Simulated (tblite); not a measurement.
Frequency calculation, with input and output: C₂H₂ClCuF (charge +1)

The run: frequency calculation of C₂H₂ClCuF, charge +1. Method and program: GFN2-xTB harmonic vibrations, gas phase (tblite 0.8.0).

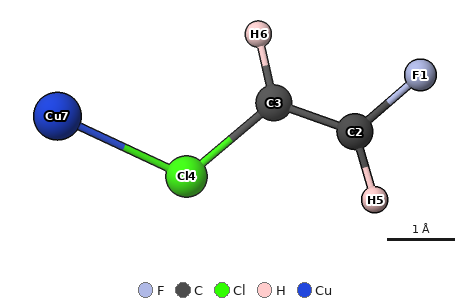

Fig. 1: The structure (ball-and-stick view, seen on its broad side; atoms are numbered from 1 in the order of the input). Sticks mark near contacts. Bond lengths as drawn: Cl–Cu 2.20 Å, C–C 1.33 Å, C–Cl 1.73 Å, C–F 1.31 Å and C–H 1.08 Å.

### Input file
```
{"job": {"kind": "ir", "xc": "GFN2-xTB", "basis": "xTB"}, "charge": 1, "multiplicity": 1}
F     -1.641143     0.702354     1.018764
C     -0.877709    -0.140283     0.359571
C      0.244026     0.287425    -0.203420
Cl     1.278191    -0.808865    -1.060151
H     -1.265927    -1.150560     0.338274
H      0.588864     1.305988    -0.132776
Cu     2.491327     0.188617    -2.603995
```

The first line tells a small driver script what to run in tblite; the rest is the geometry in Å.

Machine: 1 CPU thread, shared host.

Launch command:
```bash
OMP_NUM_THREADS=1 python <driver script> task.json out
```

### Output
```
mode    cm-1     km/mol
  1      26.2      1.73
  2      79.2      1.94
  3     194.5      1.67
  4     259.5      7.00
  5     282.8      5.40
  6     423.1      3.34
  7     698.6     19.25
  8     806.8     11.30
  9     946.2     42.87
 10    1142.4     71.03
 11    1169.4     88.99
 12    1224.8     10.21
 13    1665.0     78.76
 14    3066.9     18.86
 15    3102.7      9.50
ZPE 90.246  H(298)-E 109.944  G(298)-E 5.911 kJ/mol  S 348.93 J/(mol K)
```

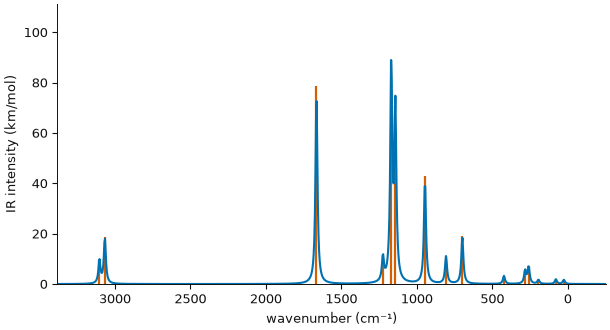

Fig. 2: Harmonic infrared spectrum, unscaled: sticks (degenerate modes added up, dark ones marked on the axis) with a Lorentzian envelope of 16 cm⁻¹ full width, scaled to the tallest stick. 15 modes from 26 to 3103 cm⁻¹, none imaginary. The strongest line is at 1169 cm⁻¹ (89 km/mol). All modes, in cm⁻¹ (km/mol): 26 (1.7), 79 (1.9), 194 (1.7), 260 (7.0), 283 (5.4), 423 (3.3), 699 (19.2), 807 (11.3), 946 (43), 1142 (71), 1169 (89), 1225 (10.2), 1665 (79), 3067 (18.9), 3103 (9.5).

### Summary

| quantity | value |
| --- | --- |
| outcome | converged |
| total energy | −489.3870 eV |
| zero-point energy | 21.5690 kcal/mol |
| peak memory | 0.39 GiB |

Run time: the GFN2-xTB harmonic vibrations run behind this (7 atoms in its input) took 0.18 s on one thread of Arm Neoverse V1. The machine was shared with other jobs.
